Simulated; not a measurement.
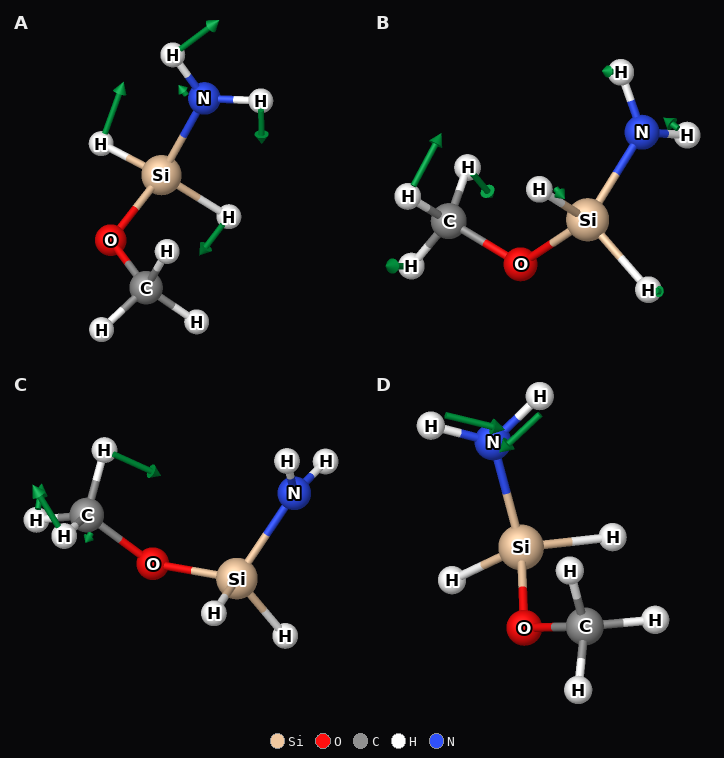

4 normal modes of one molecule or complex, as arrows. Harmonic vibrations computed with RKS PBE0-D4/def2-TZVP at a stationary point of the same level.

### Match the panels to the wavenumbers 100 cm⁻¹, 894 cm⁻¹, 1182 cm⁻¹, 3624 cm⁻¹.

A: 894 cm⁻¹, angle bending
B: 100 cm⁻¹, a torsion or out-of-plane motion in which bond lengths and bond angles hardly change
C: 1182 cm⁻¹, H–C–O bending
D: 3624 cm⁻¹, in-phase stretching of 2 N–H bonds

The PBE0-D4/def2-TZVP vibrational analysis behind this (11 atoms in its input) needed 88 s (wall time) on 4 threads of Arm Neoverse V2. The host was shared, and the program was a development build.
